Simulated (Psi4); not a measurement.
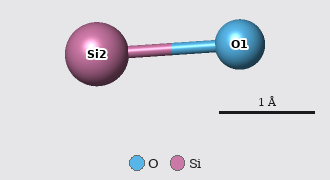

**Figure 1.** The input geometry (ball-and-stick view, seen at an oblique angle; atoms are numbered from 1 in the order of the input). Bond lengths as drawn: O–Si 1.51 Å.

# SiO: property calculation

The run: property calculation of SiO, SMILES O=[Si]. Method and program: MN15/cc-pVDZ, RKS (Psi4 1.11).

The geometry comes from this level: PBE0-D4/def2-TZVP.

**Output**
```
=> Loading Basis Set <=

    Name: CC-PVDZ
    Role: ORBITAL
    Keyword: BASIS

         ---------------------------------------------------------
                                   SCF
                              RKS Reference
                        1 Threads,   1525 MiB Core
         ---------------------------------------------------------

  ==> Geometry <==

    Molecular point group: c1
    Full point group: C_inf_v

    Geometry (in Angstrom), charge = 0, multiplicity = 1:

       Center              X                  Y                   Z               Mass
    ------------   -----------------  -----------------  -----------------  -----------------
         O           -0.000000000000    -0.000000000000    -0.959922532603    15.994914619570
         SI           0.000000000000     0.000000000000     0.548805063751    27.976926534650

  Running in c1 symmetry.

  Rotational constants: A = ************  B =      0.72773  C =      0.72773 [cm^-1]
  Rotational constants: A = ************  B =  21816.65947  C =  21816.65947 [MHz]
  Nuclear repulsion =   39.283332351226669

  Charge       = 0
  Multiplicity = 1
  Electrons    = 22
  Nalpha       = 11
  Nbeta        = 11

  ==> Algorithm <==

  SCF Algorithm Type is PK.
  DIIS enabled.
  MOM disabled.
  Fractional occupation disabled.
  Guess Type is SAD.
  Energy threshold   = 1.00e-10
  Density threshold  = 1.00e-10
  Integral threshold = 1.00e-12

  ==> Primary Basis <==

  Basis Set: CC-PVDZ
    Blend: CC-PVDZ
    Number of shells: 14
    Number of basis functions: 32
    Number of Cartesian functions: 34
    Spherical Harmonics?: true
    Max angular momentum: 2

  ==> DFT Potential <==

   => LibXC <=

    Version 7.1.2

   => Composite Functional: MN15 <=

   MN15 Hybrid Meta-GGA Exchange-Correlation Functional

    Deriv               =              1
    GGA                 =           TRUE
    Meta                =           TRUE

    Exchange Hybrid     =           TRUE
    MP2 Hybrid          =          FALSE

   => Exchange Functionals <=

    1.0000   XC_HYB_MGGA_X_MN15

   => Exact (HF) Exchange <=

    0.4400               HF

   => Correlation Functionals <=

    1.0000   XC_MGGA_C_MN15

   => LibXC Density Thresholds  <==

    XC_MGGA_C_MN15:  1.00E-15
    XC_HYB_MGGA_X_MN15:  1.00E-15

   => Molecular Quadrature <=

    Radial Scheme          =       TREUTLER
    Pruning Scheme         =           NONE
    Nuclear Scheme         =       TREUTLER

    Blocking Scheme        =         OCTREE
    BS radius alpha        =              1
    Pruning alpha          =              1
    Radial Points          =             99
    Spherical Points       =            590
    Total Points           =         110264
    Total Blocks           =            909
    Max Points             =            256
    Max Functions          =             32
    Weights Tolerance      =       1.00E-15

  ==> Integral Setup <==

  Using in-core PK algorithm.
   Calculation information:
      Number of atoms:                   2
      Number of AO shells:              14
      Number of primitives:             72
      Number of atomic orbitals:        34
      Number of basis functions:        32

      Integral cutoff                 1.00e-12
      Number of threads:                 1

  Performing in-core PK
  Using 279312 doubles for integral storage.
  We computed 5565 shell quartets total.
  Whereas there are 5565 unique shell quartets.

  ==> DiskJK: Disk-Based J/K Matrices <==

    J tasked:                  Yes
    K tasked:                  Yes
    wK tasked:                  No
    Memory [MiB]:              894
    Schwarz Cutoff:          1E-12

  Cached 100.0% of DFT collocation blocks in 0.244 [GiB].

  Minimum eigenvalue in the overlap matrix is 2.7109173175E-02.
  Reciprocal condition number of the overlap matrix is 9.3013677620E-03.
    Using symmetric orthogonalization.

  ==> Pre-Iterations <==

  SCF Guess: Superposition of Atomic Densities via on-the-fly atomic UHF (no occupation information).

   -------------------------
    Irrep   Nso     Nmo
   -------------------------
     A         32      32
   -------------------------
    Total      32      32
   -------------------------

  ==> Iterations <==

                        Total Energy        Delta E     RMS |[F,P]|

   @RKS iter SAD:  -363.89608072623008   -3.63896e+02   0.00000e+00
   @RKS iter   1:  -364.24737817137100   -3.51297e-01   2.47273e-02 ADIIS/DIIS
   @RKS iter   2:  -362.13746636404773    2.10991e+00   6.41671e-02 ADIIS/DIIS
   @RKS iter   3:  -364.45601743152412   -2.31855e+00   1.27021e-02 ADIIS/DIIS
   @RKS iter   4:  -364.51520666547651   -5.91892e-02   1.82982e-03 ADIIS/DIIS
   @RKS iter   5:  -364.51667772008238   -1.47105e-03   3.36544e-04 ADIIS/DIIS
   @RKS iter   6:  -364.51672371359371   -4.59935e-05   5.71210e-06 DIIS
   @RKS iter   7:  -364.51672373115576   -1.75621e-08   2.09174e-06 DIIS
   @RKS iter   8:  -364.51672373287801   -1.72224e-09   4.62222e-07 DIIS
   @RKS iter   9:  -364.51672373298101   -1.03000e-10   9.38211e-08 DIIS
   @RKS iter  10:  -364.51672373298442   -3.41061e-12   9.98361e-09 DIIS
   @RKS iter  11:  -364.51672373298442    0.00000e+00   1.79814e-09 DIIS
   @RKS iter  12:  -364.51672373298481   -3.97904e-13   9.53944e-11 DIIS
  Energy and wave function converged.

  ==> Post-Iterations <==

   Electrons on quadrature grid:
      Ntotal   =   21.9999999149 ; deviation = -8.511e-08

    Orbital Energies [Eh]
    ---------------------

    Doubly Occupied:

       1A    -65.312490     2A    -18.812718     3A     -5.187273
       4A     -3.715610     5A     -3.715610     6A     -3.707826
       7A     -0.982666     8A     -0.469461     9A     -0.370780
      10A     -0.370780    11A     -0.340776

    Virtual:

      12A     -0.036795    13A     -0.036795    14A      0.089591
      15A      0.269530    16A      0.339488    17A      0.339488
      18A      0.378225    19A      0.378225    20A      0.418551
      21A      0.489046    22A      0.489046    23A      0.765836
      24A      1.070574    25A      1.070574    26A      1.098290
      27A      1.780295    28A      2.622446    29A      2.622449
      30A      2.744995    31A      2.744995    32A      3.104978

    Final Occupation by Irrep:
              A
    DOCC [    11 ]
    NA   [    11 ]
    NB   [    11 ]

  @RKS Final Energy:  -364.51672373298481

   => Energetics <=

    Nuclear Repulsion Energy =             39.2833323512266688
    One-Electron Energy =                -583.0077842822407774
    Two-Electron Energy =                 195.9211345174471717
    DFT Exchange-Correlation Energy =     -16.7134063194178850
    Empirical Dispersion Energy =           0.0000000000000000
    VV10 Nonlocal Energy =                  0.0000000000000000
    Total Energy =                       -364.5167237329848149

Computation Completed

Properties will be evaluated at   0.000000,   0.000000,   0.000000 [a0]

Properties computed using the SCF density matrix

 Multipole Moments:

 ------------------------------------------------------------------------------------
     Multipole            Electronic (a.u.)      Nuclear  (a.u.)        Total (a.u.)
 ------------------------------------------------------------------------------------

 L = 1.  Multiply by 2.5417464519 to convert [e a0] to [Debye]
 Dipole X            :          0.0000000            0.0000000            0.0000000
 Dipole Y            :          0.0000000            0.0000000            0.0000000
 Dipole Z            :          1.0645392            0.0073522            1.0718914
 Magnitude           :                                                    1.0718914

 ------------------------------------------------------------------------------------

	total time  =          3 seconds =       0.05 minutes

Properties will be evaluated at   0.000000,   0.000000,   0.000000 [a0]

Properties computed using the MN15 density matrix

 Multipole Moments:

 ------------------------------------------------------------------------------------
     Multipole            Electronic (a.u.)      Nuclear  (a.u.)        Total (a.u.)
 ------------------------------------------------------------------------------------

 L = 1.  Multiply by 2.5417464519 to convert [e a0] to [Debye]
 Dipole X            :          0.0000000            0.0000000            0.0000000
 Dipole Y            :          0.0000000            0.0000000            0.0000000
 Dipole Z            :          1.0645392            0.0073522            1.0718914
 Magnitude           :                                                    1.0718914

 L = 2.  Multiply by 1.3450342976 to convert [e a0^2] to [Debye ang]
 Quadrupole XX       :        -12.0709962            0.0000000          -12.0709962
 Quadrupole XY       :         -0.0000000            0.0000000           -0.0000000
 Quadrupole XZ       :         -0.0000000            0.0000000           -0.0000000
 Quadrupole YY       :        -12.0709962            0.0000000          -12.0709962
 Quadrupole YZ       :          0.0000000            0.0000000            0.0000000
 Quadrupole ZZ       :        -56.1108682           41.3823139          -14.7285544
 Traceless XX        :         14.6799573          -13.7941046            0.8858527
 Traceless YY        :         14.6799573          -13.7941046            0.8858527
 Traceless ZZ        :        -29.3599147           27.5882093           -1.7717054

 ------------------------------------------------------------------------------------
  Mulliken Charges: (a.u.)
   Center  Symbol    Alpha    Beta     Spin     Total
       1     O     4.17476  4.17476  0.00000 -0.34952
       2    SI     6.82524  6.82524  0.00000  0.34952

   Total alpha = 11.00000, Total beta = 11.00000, Total charge =  0.00000

  Lowdin Charges: (a.u.)
   Center  Symbol    Alpha    Beta     Spin     Total
       1     O     4.10920  4.10920  0.00000 -0.21840
       2    SI     6.89080  6.89080  0.00000  0.21840

  Total alpha = 11.00000, Total beta = 11.00000, Total charge = -0.00000
```

**Standard output**
```
total energy -364.51672373 hartree = -9919.00527 eV
CURRENT ENERGY                                   -364.5167237330
CURRENT REFERENCE ENERGY                         -364.5167237330
DD SOLVATION ENERGY                                 0.0000000000
DFT FUNCTIONAL TOTAL ENERGY                      -364.5167237330
DFT TOTAL ENERGY                                 -364.5167237330
DFT VV10 ENERGY                                     0.0000000000
DFT XC ENERGY                                     -16.7134063194
GRID ELECTRONS ALPHA                               10.9999999574
GRID ELECTRONS BETA                                10.9999999574
GRID ELECTRONS TOTAL                               21.9999999149
NUCLEAR REPULSION ENERGY                           39.2833323512
ONE-ELECTRON ENERGY                              -583.0077842822
PCM POLARIZATION ENERGY                             0.0000000000
PE ENERGY                                           0.0000000000
SCF ITERATION ENERGY                             -364.5167237330
SCF ITERATIONS                                     12.0000000000
SCF TOTAL ENERGY                                 -364.5167237330
TWO-ELECTRON ENERGY                               195.9211345174
XC GRID RADIAL POINTS                              99.0000000000
XC GRID SPHERICAL POINTS                          590.0000000000
XC GRID TOTAL POINTS                           110264.0000000000
```

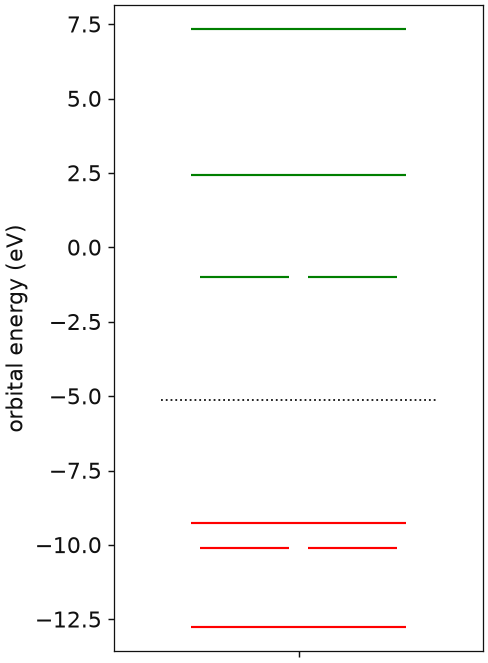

**Figure 2.** Orbital energies near the frontier; the dotted line parts filled from empty levels, and levels within 0.02 eV of each other stand side by side. Highest filled −9.27 eV, lowest empty −1.00 eV, 8.27 eV apart.

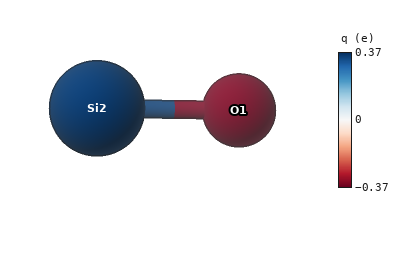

**Figure 3.** Mulliken charges, as the colour of each atom (ball-and-stick view, seen on its broad side; atoms are numbered from 1 in the order of the input). By element: O −0.35 and Si +0.35 e.

This output came from the following input.

**Input file (run.py)**
```python
import psi4

psi4.set_memory(1600000000)
psi4.set_num_threads(1)
psi4.core.set_output_file('osi.out', False)

molecule = psi4.geometry("""
O     -0.640700     0.231500    -0.324000
Si     0.640700    -0.231500     0.324000
symmetry c1
""")

psi4.set_options({
    'basis': 'cc-pVDZ',
    'reference': 'rks',
    'puream': True,
    'scf_type': 'pk',
    'dft_radial_points': 99,
    'dft_spherical_points': 590,
    'd_convergence': 1e-10,
    'e_convergence': 1e-10,
})

energy_value, wavefunction = psi4.energy('mn15', return_wfn=True)
psi4.oeprop(wavefunction, 'DIPOLE', 'QUADRUPOLE', 'MULLIKEN_CHARGES', 'LOWDIN_CHARGES', title='MN15')
print(f'total energy {energy_value:.8f} hartree = {energy_value * 27.211386:.5f} eV')
for k, v in sorted(psi4.core.scalar_variables().items()):
    print(f'{k:45s} {v:18.10f}')
```

Run as:
```bash
python run.py
```

**Summary**

- outcome: converged
- total energy: −364.516724 hartree
- basis functions: 32
- HOMO: −9.27 eV
- LUMO: −1.00 eV
- dipole moment: 2.72 D
- hardware: 1 thread of Intel Xeon (Granite Rapids), 16 GiB of memory available, shared host
- wall time: 3.9 s
- peak memory: 0.55 GiB
